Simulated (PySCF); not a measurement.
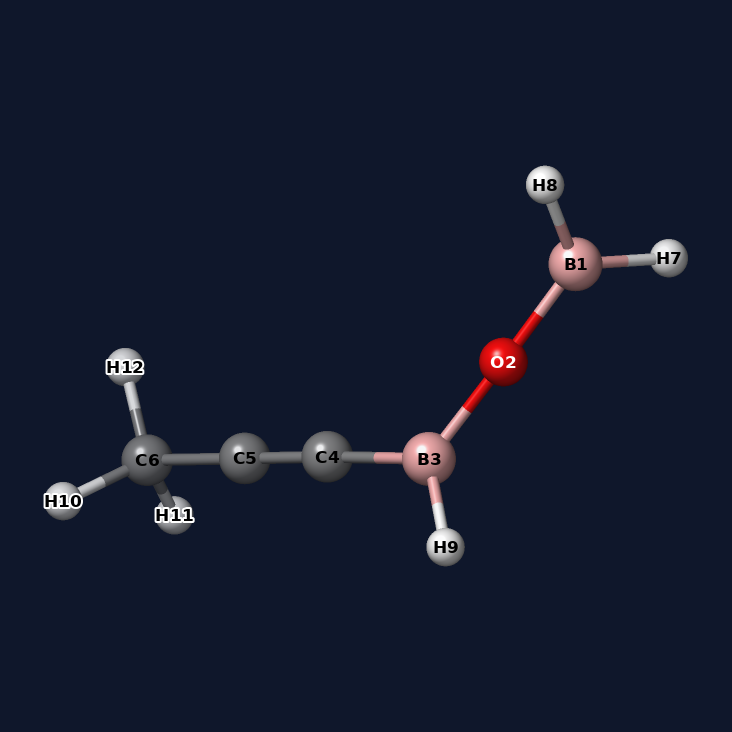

The geometry was computed by an optimisation with PBE0-D3(BJ)/def2-SVP. No frequency run is at hand to confirm it as a minimum. Electric field gradients from the ground-state density, B3LYP/pcJ-0 (PySCF 2.14.0), non-relativistic apart from any core potentials.

Give the largest field-gradient component, the quadrupole coupling constant and the asymmetry for 11B at B1 (Q = 40.59 mb), 17O at O2 (Q = −25.6 mb), 11B at B3 (Q = 40.59 mb), 2H at H7 (Q = 2.86 mb), 2H at H8 (Q = 2.86 mb), 2H at H9 (Q = 2.86 mb), 2H at H10 (Q = 2.86 mb).

```json
{"atom": "B1", "V_zz (a.u.)": "0.433", "e²qQ/h (MHz)": "4.13", "η": "0.62"}
{"atom": "O2", "V_zz (a.u.)": "1.081", "e²qQ/h (MHz)": "−6.50", "η": "0.12"}
{"atom": "B3", "V_zz (a.u.)": "0.363", "e²qQ/h (MHz)": "3.46", "η": "0.71"}
{"atom": "H7", "V_zz (a.u.)": "0.202", "e²qQ/h (MHz)": "0.135", "η": "0.07"}
{"atom": "H8", "V_zz (a.u.)": "0.201", "e²qQ/h (MHz)": "0.135", "η": "0.07"}
{"atom": "H9", "V_zz (a.u.)": "0.203", "e²qQ/h (MHz)": "0.136", "η": "0.03"}
{"atom": "H10", "V_zz (a.u.)": "0.289", "e²qQ/h (MHz)": "0.194", "η": "0.05"}
```

The B3LYP/pcJ-0 indirect spin-spin coupling run behind this (12 atoms in its input) needed 6.1 s (wall time) on one thread of Arm Neoverse V2, with a peak memory of 0.53 GiB. The host was shared with other jobs.
